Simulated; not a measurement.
# CaSiS3 (model cell, started as cubic perovskite with Si in the octahedra): following an unstable mode

Aim: this structure of CaSiS3 (model cell, started as cubic perovskite with Si in the octahedra) is to be tested for unstable modes, and one is followed downhill.

Calculated with an electronic-structure code; DFT LDA, scalar-relativistic, plane waves, PAW; PAW set soft_1.

The structure was built from a prototype and need not be the compound's stable phase.

## Step 1: Set-up

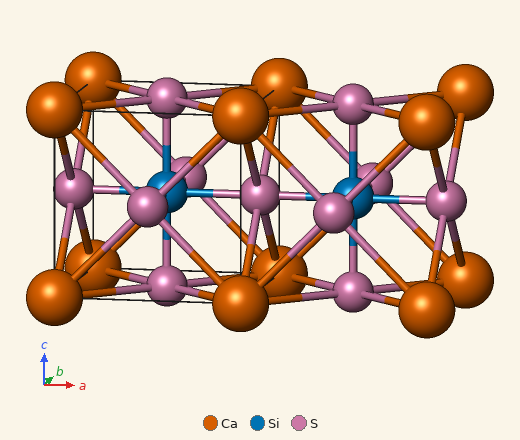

The cell as given, slightly off an axis (calcium orange, silicon blue, sulfur pink). 2×1×1 cells are drawn. Some periodic images of atoms are drawn too.

## Step 2: Response at finite wavevector

The cell comes from relaxations at this level that are not shown. Stability and thermal properties need the whole zone. Linear response on a 4×4×4 q mesh gives force constants as far as a supercell of that size would.

File input.yaml:

```yaml
crystal:
  lattice:
    - [4.5206973037, 0.0, 0.0]
    - [0.0, 4.5206973037, 0.0]
    - [0.0, 0.0, 4.5206973037]
  atoms:
    - { symbol: Ca, position: [0.0, 0.0, 0.0] }
    - { symbol: Si, position: [0.5, 0.5, 0.5] }
    - { symbol: S, position: [0.5, 0.5, 0.0] }
    - { symbol: S, position: [0.5, 0.0, 0.5] }
    - { symbol: S, position: [0.0, 0.5, 0.5] }
kpoints:
  mp_grid: { grid: [8, 8, 8] }
hamiltonian:
  xc: lda
  pseudopotentials: { kind: paw, paw: { folder: soft_1 }, xc_functional: pbe }
scf:
  occupations: { method: methfessel_paxton, width: 0.2 }
output:
  eigenvalues: true
phonons:
  method: dfpt
  qmesh: [4, 4, 4]
  temperatures: { t_max: 1000, t_step: 50 }
  qpath:
    path:
      - [[0.0, 0.0, 0.0], [0.0, 0.5, 0.0], [0.5, 0.5, 0.0], [0.0, 0.0, 0.0], [0.5, 0.5, 0.5], [0.0, 0.5, 0.0]]
      - [[0.5, 0.5, 0.5], [0.5, 0.5, 0.0]]
    npoints: 10
```

Run with:

```bash
dft run input.yaml --threads 4 --pin off --max-ram 16384MiB --backend cpu --events-out ev --progress --plain --runs-dir out
```

Numbers of over 12 decimals in the logs are rounded to 6 here.

Output:

```text
Engine: dft, aarch64-unknown-linux-gnu
Pseudopotentials: kind: paw
Pseudopotential: Ca, paw, valence charge 10, recommended cutoff 420 eV (normal), soft_1/Ca.paw
Pseudopotential: Si, paw, valence charge 4, recommended cutoff 420 eV (normal), soft_1/Si.paw
Pseudopotential: S, paw, valence charge 6, recommended cutoff 420 eV (normal), soft_1/S.paw
Functional definition: SPW92
  exchange = slater_x
  correlation = pw_c
Crystal: 5 atoms, lattice volume = 92.388 Å³
Basis set: ecut = 420 eV, 1839 PW (Γ), exchange–correlation on 64×64×64 points (8 copies of the dense FFT grid, shifted against one another)
Bands: 21, of which v1, the nominal top of the filled ones, is band 16 counted from 1 (15 counted from 0)
Symmetry: 48 space group operations
k-points: 35 of 512
Non-local potential: Ca, projectors of the file, l = 0: 3, l = 1: 2, l = 2: 2
Non-local potential: Si, projectors of the file, l = 0: 2, l = 1: 2, l = 2: 1
Non-local potential: S, projectors of the file, l = 0: 2, l = 1: 2, l = 2: 1
PAW form: soft (Blöchl's): semilocal exchange-correlation on the pseudo side does not see the compensation charge
PAW frozen core: Ca, regenerated for the run's functional, and the local potential with it (the file was generated under x = pbe(κ = 0.804, μ = 0.219515), c = pbe(β = 0.066725))
PAW frozen core: Si, regenerated for the run's functional, and the local potential with it (the file was generated under x = pbe(κ = 0.804, μ = 0.219515), c = pbe(β = 0.066725))
PAW frozen core: S, regenerated for the run's functional, and the local potential with it (the file was generated under x = pbe(κ = 0.804, μ = 0.219515), c = pbe(β = 0.066725))
PAW one-centre angular grid: Ca, 110 points (default); XC on 64 Gauss nodes
PAW one-centre angular grid: Si, 110 points (default); XC on 64 Gauss nodes
PAW one-centre angular grid: S, 110 points (default); XC on 64 Gauss nodes
Initial density: superposition of atomic densities (chi_scale 0.1, normalization cell, long waves kept (reshape's long-wave potential 0.00 eV rms))
Initial wavefunctions: pseudopotential atomic-orbital guess
Functional: x = slater, c = lda
SCF iter   1: F=—  HF=-4995.317620 eV  |F-HF|=—  |Δ(HF+E_count)|=         —  Δρ=4.08e-2  dr2=3.31e0  ethr=3.10e-3  ⟨swp⟩=8.1  Hψ=4732  notcnv=0
preconditioner: auto → Kerker (q_TF=auto, 2.286 Å⁻¹)  [metal: Δε(μ)=0.029 eV  Ē_g=7.711 eV  σ=0.200 eV  W_gap=0.12  n_scr=18 (ndim 8)  ℏωp=18.9 eV  f_vac=0.000  D(μ)=2.21/eV (n_scr^D=18)]
SCF iter   2: F=—  HF=-4994.516325 eV  |F-HF|=—  |Δ(HF+E_count)|=   8.01e-1  S|Δr|=    0.00e0  Δρ=1.94e-2  dr2=8.08e-1  ethr=3.10e-3  ⟨swp⟩=3.2  Hψ=1828  notcnv=0  defer=19
SCF iter   3: F=—  HF=-4994.253445 eV  |F-HF|=—  |Δ(HF+E_count)|=   2.63e-1  S|Δr|=    0.00e0  Δρ=5.93e-3  dr2=9.11e-2  ethr=2.52e-3  ⟨swp⟩=3.5  Hψ=1694  notcnv=0  defer=19
SCF iter   4: F=—  HF=-4994.222583 eV  |F-HF|=—  |Δ(HF+E_count)|=   3.09e-2  S|Δr|=    0.00e0  Δρ=1.62e-3  dr2=3.98e-3  ethr=2.85e-4  ⟨swp⟩=2.7  Hψ=1498  notcnv=0  defer=19
SCF iter   5: F=—  HF=-4994.221596 eV  |F-HF|=—  |Δ(HF+E_count)|=   9.87e-4  S|Δr|=    0.00e0  Δρ=3.74e-4  dr2=2.15e-4  ethr=1.24e-5  ⟨swp⟩=2.3  Hψ=1149  notcnv=0  defer=19
SCF iter   6: F=—  HF=-4994.221557 eV  |F-HF|=—  |Δ(HF+E_count)|=   3.88e-5  S|Δr|=    0.00e0  Δρ=1.02e-4  dr2=1.62e-5  ethr=6.72e-7  ⟨swp⟩=2.1  Hψ=1243  notcnv=0  defer=19
SCF iter   7: F=—  HF=-4994.221554 eV  |F-HF|=—  |Δ(HF+E_count)|=   2.75e-6  S|Δr|=    0.00e0  Δρ=2.06e-5  dr2=8.49e-7  ethr=5.06e-8  ⟨swp⟩=2.0  Hψ=1037  notcnv=0  defer=19
SCF iter   8: F=—  HF=-4994.221552 eV  |F-HF|=—  |Δ(HF+E_count)|=   2.02e-6  S|Δr|=    0.00e0  Δρ=3.30e-6  dr2=1.22e-8  ethr=2.65e-9  ⟨swp⟩=2.0  Hψ=1280  notcnv=0  defer=19
SCF iter   9: F=—  HF=-4994.221552 eV  |F-HF|=—  |Δ(HF+E_count)|=   1.18e-9  S|Δr|=    0.00e0  Δρ=7.65e-7  dr2=5.71e-10  ethr=3.80e-11  ⟨swp⟩=2.3  Hψ=1105  notcnv=0  defer=19
SCF iter  10: F=-4994.221552 eV  HF=-4994.221552 eV  |F-HF|=4.55e-12  |Δ(HF+E_count)|=  8.19e-11  S|Δr|=    0.00e0  Δρ=8.28e-8  dr2=5.59e-12  ethr=1.00e-12  ⟨swp⟩=11.7  Hψ=5651  notcnv=0
SCF 1 converged in 10 iterations: F = -4994.221552 eV  dr2 = 5.59e-12
  greatest PAW one-centre occupation: 0.995 electrons in one spin orbital (limit 2), on the Ca atom at site 0 (counted from 0), in its partial waves of l = 0
Initial density: read from a saved state, or passed on in memory by an earlier SCF of this step, an earlier step, the calling program or the single point that the run made first
iter 1 solved again at ethr=6.50e-7 eV; its pass at ethr=3.10e-3 eV (dr2=2.08e-4 eV) is discarded
SCF iter   1: F=—  HF=-4994.221556 eV  |F-HF|=—  |Δ(HF+E_count)|=         —  Δρ=1.45e-6  dr2=1.22e-9  ethr=6.50e-7  ⟨swp⟩=4.0  Hψ=6870  notcnv=0
eigensolver tolerance schedule: the retry pair's looser diagonalisation over-reported the residual by 169683.69 of it (diagonalisation noise at an unbounded share of the residual, at the tolerance the schedule requests for it); recorded, not acted on — ethr = c·dr2/N_el stays at c = 1.0e-1
preconditioner: auto → Kerker (q_TF=auto, 2.286 Å⁻¹)  [metal: Δε(μ)=0.017 eV  Ē_g=9.055 eV  σ=0.200 eV  W_gap=0.07  n_scr=18 (ndim 8)  ℏωp=18.9 eV  f_vac=0.000  D(μ)=2.45/eV (n_scr^D=18)]
SCF iter   2: F=—  HF=-4994.221552 eV  |F-HF|=—  |Δ(HF+E_count)|=   3.29e-6  S|Δr|=    0.00e0  Δρ=7.63e-7  dr2=3.83e-10  ethr=3.83e-12  ⟨swp⟩=5.1  Hψ=2474  notcnv=0
SCF iter   3: F=—  HF=-4994.221552 eV  |F-HF|=—  |Δ(HF+E_count)|=  7.82e-11  S|Δr|=    0.00e0  Δρ=4.90e-7  dr2=1.49e-10  ethr=1.20e-12  ⟨swp⟩=1.2  Hψ=750  notcnv=0
SCF iter   4: F=—  HF=-4994.221552 eV  |F-HF|=—  |Δ(HF+E_count)|=  4.09e-11  S|Δr|=    0.00e0  Δρ=2.25e-7  dr2=3.04e-11  ethr=1.00e-12  ⟨swp⟩=1.0  Hψ=735  notcnv=0
SCF iter   5: F=-4994.221552 eV  HF=-4994.221552 eV  |F-HF|=4.55e-12  |Δ(HF+E_count)|=  7.28e-12  S|Δr|=    0.00e0  Δρ=1.06e-7  dr2=6.40e-12  ethr=1.00e-12  ⟨swp⟩=4.9  Hψ=2412  notcnv=0
SCF 2 converged in 5 iterations: F = -4994.221552 eV  dr2 = 6.40e-12
phonons: the bands overlap, so this run is a metal and interpolates without the dipole-dipole term. If the crystal is really an insulator or semiconductor, its LO-TO splitting is missing
NSCF: frozen V_eff on 35 k-points
NSCF: frozen V_eff on 125 k-points
DFPT response loops at q = (0, 0, 0) (fractional): preconditioner auto → Kerker (q_TF=auto, 2.286 Å⁻¹) (partly filled bands, converged f_vac=0.000); β = 1.00, the filter's whole step (`scf.mixing.beta` (0.50) is not read by the response loops under this deck's `scf.mixing.preconditioner`; to damp them name `kerker` or `kerker_dos`, under which they read `scf.mixing.beta`, and type it under 1.00, their step now; both keys bind the ground state too); Broyden in place of MSR1
NSCF: frozen V_eff on 400 k-points
DFPT response loops at q = (0, 0, 0.25) (fractional): mixed as the last ones told, above
NSCF: frozen V_eff on 250 k-points
DFPT response loops at q = (0, 0, -0.5) (fractional): mixed as the last ones told, above
NSCF: frozen V_eff on 640 k-points
DFPT response loops at q = (0, 0.25, 0.25) (fractional): mixed as the last ones told, above
NSCF: frozen V_eff on 400 k-points
DFPT response loops at q = (0, 0.25, -0.5) (fractional): mixed as the last ones told, above
NSCF: frozen V_eff on 250 k-points
DFPT response loops at q = (0, -0.5, -0.5) (fractional): mixed as the last ones told, above
NSCF: frozen V_eff on 1024 k-points
DFPT response loops at q = (0.25, 0.25, 0.25) (fractional): mixed as the last ones told, above
NSCF: frozen V_eff on 640 k-points
DFPT response loops at q = (0.25, 0.25, -0.5) (fractional): mixed as the last ones told, above
NSCF: frozen V_eff on 400 k-points
DFPT response loops at q = (0.25, -0.5, -0.5) (fractional): mixed as the last ones told, above
NSCF: frozen V_eff on 250 k-points
DFPT response loops at q = (-0.5, -0.5, -0.5) (fractional): mixed as the last ones told, above
SCF converged after 10 iterations
Stability not checked: this state was not tested for a lower state beside it, because cold or Methfessel-Paxton smearing, or corrected tetrahedra, fill the levels in a way that the test cannot read (fill_not_monotonic; see scf.lower_state_search)
Free energy (F): -4994.221552 eV
Harris-Foulkes:  -4994.221552 eV  (|F-HF|=4.55e-12)
Internal energy: -4994.212786 eV  (E = F + TS)
E sigma→0 (E₀):  -4994.219361 eV
Entropy (-TS):   -0.008766 eV (-1.753 meV/atom)
Fermi energy:    7.983078 eV
--- Per-component energies (eV) ---
  E_band       = -98.706480
  E_kinetic    = 620.248897
  E_local      = -980.339039  (includes V_loc(G=0)·N_el)
  E_nonlocal   = 222.070769
  E_hartree    = 302.536469
  E_xc         = -450.648542
  E_vxc        = -459.818511  (∫ρ·V_xc dr)
  E_paw        = -3038.144431  (= ΣΔE_a)
  E_vpaw       = -105.941617  (= ΣTr[D̂ρ^β])
  E_aug_tail   = 0.000031  (compensation charges beyond the density's cutoff)
  E_ewald      = -1670.764030
  E_core_change = 0.827090  (= ΣΔE_core)
  E_smearing   = -0.008766  (= −TS)
  E_closure    = 0.000000  (closes the sum)
  Σ components = -4994.221552   (vs F -4994.221552, Δ=0.00e0)
--- Band table (eV; the first three rows and the last of 35) ---
  k-point 0: bands = [... 12 lower, 6.6783, 6.6783, 7.0479, 7.0479, 7.0479, 10.4999, 10.4999, 10.6296, ... 1 higher]
  k-point 1: bands = [... 12 lower, 6.4747, 6.4747, 6.8306, 6.9429, 6.9429, 10.6390, 10.7066, 10.8455, ... 1 higher]
  k-point 2: bands = [... 12 lower, 5.9770, 6.0324, 6.8090, 6.8090, 6.8581, 10.9259, 10.9818, 11.6029, ... 1 higher]
  k-point 34: bands = [... 12 lower, 6.0445, 8.4758, 8.4758, 8.4758, 10.2653, 10.3830, 10.3830, 10.3830, ... 1 higher]
--- Phonons (Γ-DFPT): 4 representative perturbations + reference (Σ response iterations 12) ---
  ASR residual: 7.962e-5 → 0.000e0 eV/Å²; symmetrization residual: 6.519e-6 eV/Å²
  ASR residual per site (eV/Å²): 7.96e-5 8.15e-6 2.39e-5 2.39e-5 2.39e-5
  Γ frequencies (cm⁻¹): -131.24 -131.24 -131.24 -77.30 -77.30 -77.30 0.00 0.00 0.00 40.32 40.32 40.32 361.69 361.69 361.69
--- Phonons (arbitrary-q DFPT): 10 irreducible q on the 4×4×4 mesh ---
  q = [0.0000, 0.0000, 0.0000] (star 1, of the zone-centre solve; hermiticity 1.18e-6, symmetrization 3.00e-14): -131.24 -131.24 -131.24 -77.30 -77.30 -77.30 -0.00 -0.00 0.00 40.32 40.32 40.32 361.69 361.69 361.69
  q = [0.0000, 0.0000, 0.2500] (star 6, 9 solved perturbations in 1560 linear systems a pass and spin channel, the states on 200 of 512 k-point pairs; hermiticity 1.28e-6, symmetrization 1.74e-13): -125.54 -118.32 -118.32 -98.69 -78.64 -78.64 36.34 36.34 44.41 70.46 70.46 188.36 337.39 356.91 356.91
  q = [0.0000, 0.0000, -0.5000] (star 3, 9 solved perturbations in 975 linear systems a pass and spin channel, the states on 125 of 512 k-point pairs; hermiticity 8.36e-7, symmetrization 3.67e-9): -124.75 -103.88 -95.71 -95.71 -95.01 -95.01 36.91 36.91 60.28 85.91 85.91 306.62 326.58 354.24 354.24
  q = [0.0000, 0.2500, 0.2500] (star 12, 9 solved perturbations in 2460 linear systems a pass and spin channel, the states on 320 of 512 k-point pairs; hermiticity 1.12e-6, symmetrization 1.44e-14): -160.01 -125.70 -106.38 -96.02 -75.03 18.71 36.62 38.44 65.43 96.44 201.92 213.19 317.23 352.06 368.79
  q = [0.0000, 0.2500, -0.5000] (star 12, 15 solved perturbations on 200 of 512 k-point pairs; hermiticity 1.06e-6, symmetrization 1.36e-8): -169.41 -134.44 -115.40 -86.93 -81.46 38.98 60.19 61.74 108.80 112.80 225.46 295.38 321.57 349.80 370.39
  q = [0.0000, -0.5000, -0.5000] (star 3, 9 solved perturbations in 975 linear systems a pass and spin channel, the states on 125 of 512 k-point pairs; hermiticity 1.17e-6, symmetrization 2.42e-9): -167.01 -142.96 -142.96 -70.27 -70.27 40.89 78.54 78.54 119.01 147.60 278.46 337.18 337.18 347.58 364.84
  q = [0.2500, 0.2500, 0.2500] (star 8, 4 solved perturbations in 1376 linear systems a pass and spin channel, the states on 512 of 512 k-point pairs; hermiticity 7.74e-7, symmetrization 7.50e-14): -156.85 -156.85 -155.69 -70.99 -70.99 24.79 79.08 79.74 79.74 215.81 215.81 235.78 315.34 315.34 398.59
  q = [0.2500, 0.2500, -0.5000] (star 12, 9 solved perturbations in 2460 linear systems a pass and spin channel, the states on 320 of 512 k-point pairs; hermiticity 9.04e-7, symmetrization 3.89e-9): -172.04 -169.59 -154.32 -67.54 -58.12 6.87 90.74 107.72 119.36 230.64 246.01 284.95 309.75 335.09 403.24
  q = [0.2500, -0.5000, -0.5000] (star 6, 9 solved perturbations in 1560 linear systems a pass and spin channel, the states on 200 of 512 k-point pairs; hermiticity 9.47e-7, symmetrization 5.18e-10): -172.97 -172.97 -172.92 -57.79 -57.79 -23.40 115.53 115.53 141.46 252.97 273.03 289.75 349.80 349.80 407.37
  q = [-0.5000, -0.5000, -0.5000] (star 1, 4 solved perturbations in 350 linear systems a pass and spin channel, the states on 125 of 512 k-point pairs; hermiticity 5.87e-7, symmetrization 8.04e-10): -181.94 -181.94 -181.94 -52.45 -52.45 -52.45 136.94 136.94 136.94 270.19 270.19 363.66 363.66 363.66 413.34
  sum rule: each row above includes the acoustic sum rule's correction from the zone centre's row sums; it moved no ω² by more than (0.74 cm⁻¹)²
  mesh force constants: q→R imaginary residual 6.41e-19; ASR residual 7.962e-5 → 0.000e0 eV/Å²; symmetrization residual 1.599e-14 eV/Å²
  interpolated dispersion: 62 rows × 15 modes
  density of states and harmonic sums: on the 16×16×16 q-mesh, interpolated from the force constants of a 4×4×4 supercell (no non-analytic term)
  largest difference from the sums on the solved wave vectors: F 4.87e-2 eV, S 5.51e-5 and C_V 9.03e-6 eV/K
  zero-point energy: 0.119301 eV/cell   skipped modes (ω ≤ 0): 903, of them read as no rigid motion or as one in doubt: 900 (5.386e0 modes/cell left out, lowest -181.94 cm⁻¹)   left out of the sums: 3.59e-1 of the cell's modes: C_V's classical limit lies that fraction below 3 k_B per atom; for a crystal, a wire or a layer, F and S can be off by more, and a phonons.interpolated_qmesh denser along its periods is the remedy for the sampling
```

Run time: 11 min. Hardware: 4 threads of Arm Neoverse V1, shared host; peak memory 2.2 GiB; 42 min of CPU time.

This step gave:

```yaml
volume_per_atom: 18.48 Å³
gap_on_the_k_mesh: 0 eV
sum_rule_residual_before_enforcement: 7.96e-5 eV/Å²
lowest_frequency_on_the_path: -181.9 cm⁻¹
point_group: m-3m
highest_frequency_on_the_path_or_at_a_solved_wavevector: 416.4 cm⁻¹
highest_optical_mode_at_the_zone_centre_no_lo_to_term: 361.7 cm⁻¹
lowest_optical_zone_centre_mode: -131.2 cm⁻¹
lowest_mode_on_the_q_mesh_acoustic_modes_at_gamma_apart: -181.9 cm⁻¹
```

Frequencies (cm⁻¹) solved at each irreducible wavevector; negative means imaginary. Frequencies by wavevector, by row:

```
q in reciprocal lattice units  star  mode 1  mode 2  mode 3  mode 4  mode 13  mode 14  mode 15
                        0 0 0     1  -131.2  -131.2  -131.2   -77.3    361.7    361.7    361.7
                     0 0 0.25     6  -125.5  -118.3  -118.3   -98.7    337.4    356.9    356.9
                     0 0 -0.5     3  -124.8  -103.9   -95.7   -95.7    326.6    354.2    354.2
                  0 0.25 0.25    12    -160  -125.7  -106.4     -96    317.2    352.1    368.8
                  0 0.25 -0.5    12  -169.4  -134.4  -115.4   -86.9    321.6    349.8    370.4
                  0 -0.5 -0.5     3    -167    -143    -143   -70.3    337.2    347.6    364.8
               0.25 0.25 0.25     8  -156.8  -156.8  -155.7     -71    315.3    315.3    398.6
               0.25 0.25 -0.5    12    -172  -169.6  -154.3   -67.5    309.8    335.1    403.2
               0.25 -0.5 -0.5     6    -173    -173  -172.9   -57.8    349.8    349.8    407.4
               -0.5 -0.5 -0.5     1  -181.9  -181.9  -181.9   -52.5    363.7    363.7    413.3
```

Interpolated from a 4×4×4 q mesh. Phonon branches along the path, in cm⁻¹:

| point | branch 1 | branch 2 | branch 3 | branch 4 | branch 12 | branch 13 | branch 14 | branch 15 |
| --- | --- | --- | --- | --- | --- | --- | --- | --- |
| Γ | -131 | -131 | -131 | -77 | 40 | 362 | 362 | 362 |
| X | -125 | -104 | -96 | -96 | 307 | 327 | 354 | 354 |
| M | -167 | -143 | -143 | -70 | 337 | 337 | 348 | 365 |
| Γ | -131 | -131 | -131 | -77 | 40 | 362 | 362 | 362 |
| R | -182 | -182 | -182 | -52 | 364 | 364 | 364 | 413 |
| X | -125 | -104 | -96 | -96 | 307 | 327 | 354 | 354 |
| jump to R | -182 | -182 | -182 | -52 | 364 | 364 | 364 | 413 |
| M | -167 | -143 | -143 | -70 | 337 | 337 | 348 | 365 |

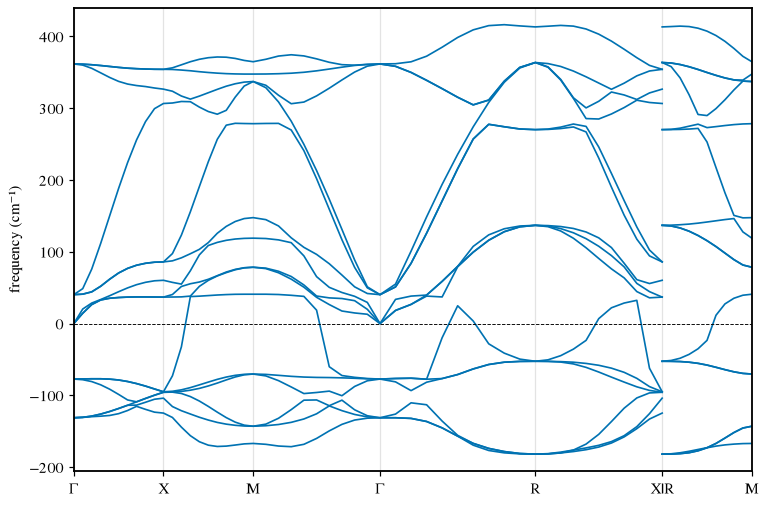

Phonon branches along the path.

Symmetry leaves 10 wavevectors to solve. The lowest mode among them, the acoustic zeros apart, lies at q = (-0.5, -0.5, -0.5) and is imaginary, 181.9i cm⁻¹, so the energy falls along it.

[end of part 1 of 3]

[Logs are printed without paths, hosts, clocks, repeated set-up lines and the standing remarks that a program may print on its own settings, such as how far it seeks lower states.]

[Hosts, paths, dates, database ids (printed as entryN), source tags and the programs' standing remarks are cut or masked in the printed files.]
